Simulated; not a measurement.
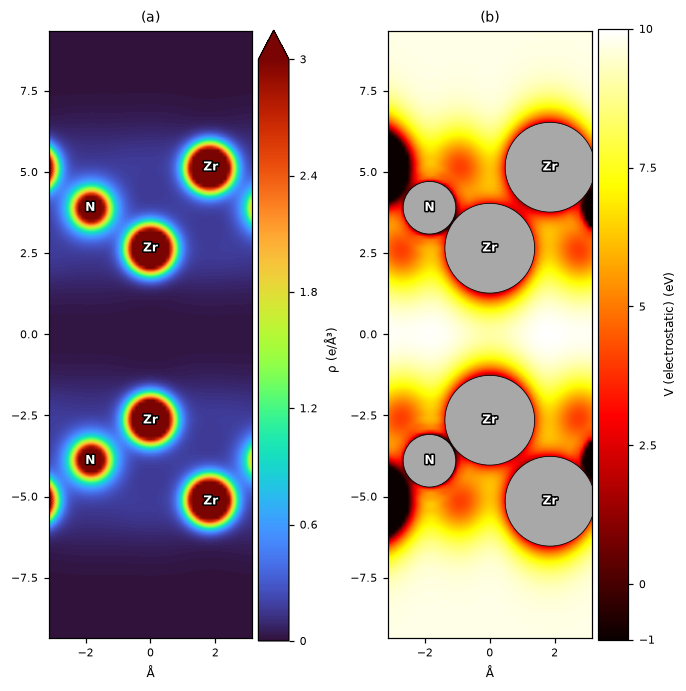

Figure. Zr2N (slab). (a) valence charge density (pseudo); (b) electrostatic potential (local pseudopotential plus Hartree) felt by an electron on the (110) plane of the calculation cell, a cut from vacuum to vacuum. Grey discs cover the atomic cores in the potential map.

A point of a scan over the structure, not its minimum; not relaxed (largest force 0.4 eV/Å); PAW files of the earlier set (soft_1).

Level of theory: DFT PBE+D3(BJ), scalar-relativistic, plane waves, PAW.

Core electrons are frozen (PAW), and the valence fields are smoothed inside the atomic spheres.

```
CELL_PARAMETERS angstrom
3.21740 0.00000 0.00000
-1.60870 2.78635 0.00000
0.00000 0.00000 22.49101
ATOMIC_POSITIONS crystal
Zr 0.33333 0.66667 0.31104
Zr 0.66667 0.33333 0.20008
N 0.00000 0.00000 0.25556
Zr 0.66667 0.33333 0.65764
Zr 0.33333 0.66667 0.54669
N 0.00000 0.00000 0.60216
```

Read the bonding off the picture.

The plane passes through Zr and N nuclei. Zr–N (2.24 Å): ρ at the midpoint is about 0.52 e/Å³. Zr–Zr (3.11 Å): ρ is about 0.19 e/Å³ halfway. The density dies away to nearly zero in the vacuum. Outside the cores the potential energy rises away from the atoms and is highest in the vacuum; its zero is arbitrary.

Does the calculation give a band gap?

It is metallic or semimetallic at this level of theory: no gap opens.

Time and hardware: the PBE+D3(BJ) single point behind this (6 atoms in its input) took 20 s on one thread of Arm Neoverse V1, with a peak memory of 0.42 GiB. Command: `dft run input.yaml --threads 1 --pin off --max-ram 3072MiB --backend cpu --events-out ev --progress --plain --runs-dir out`. The host was shared with other jobs. The program was a development build.
